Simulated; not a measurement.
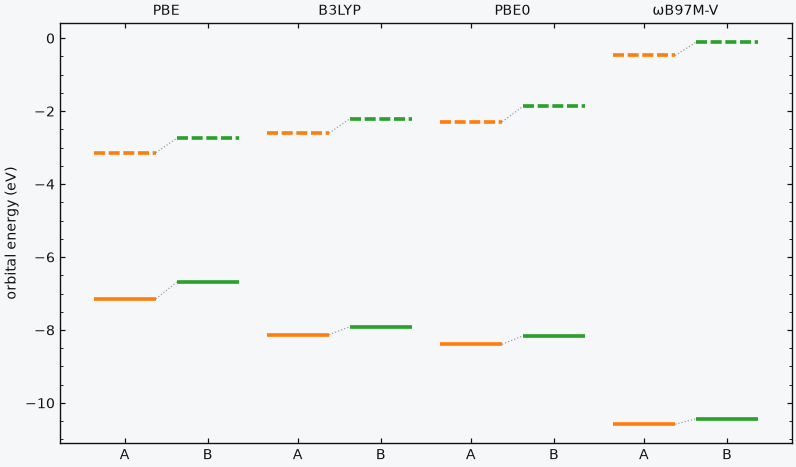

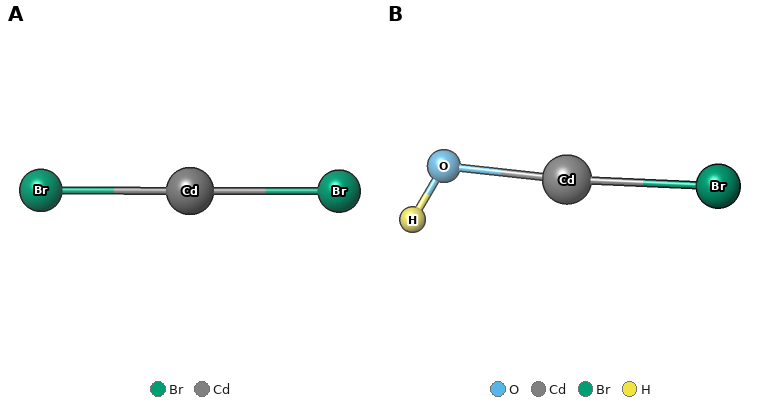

One change: A, CdBr₂ (SMILES [Br][Cd][Br]), becomes B, CdHOBr (SMILES [OH][Cd][Br]). Br on Cd is replaced by OH. HOMO (solid) and LUMO (dashed) computed in def2-TZVPP at PBE0-D4/def2-TZVP geometries, both minima by their frequencies, gas phase.

Q: What does the change do to HOMO and LUMO?

A: PBE: the HOMO rises by 0.46 eV, the LUMO rises by 0.39 eV, and the separation goes from 4.01 to 3.94 eV. B3LYP: the HOMO rises by 0.22 eV, the LUMO rises by 0.40 eV, and the separation goes from 5.53 to 5.70 eV. PBE0: the HOMO rises by 0.23 eV, the LUMO rises by 0.42 eV, and the separation goes from 6.10 to 6.29 eV. ωB97M-V: the HOMO rises by 0.15 eV, the LUMO rises by 0.36 eV, and the separation goes from 10.11 to 10.32 eV.

Q: Do the functionals agree on the effect?

A: They agree on the direction for both levels; the HOMO shift lies between 0.15 and 0.46 eV and the LUMO shift between 0.36 and 0.42 eV, while the separations themselves differ by up to 6.4 eV between functionals.

Caveats: core potentials past krypton.
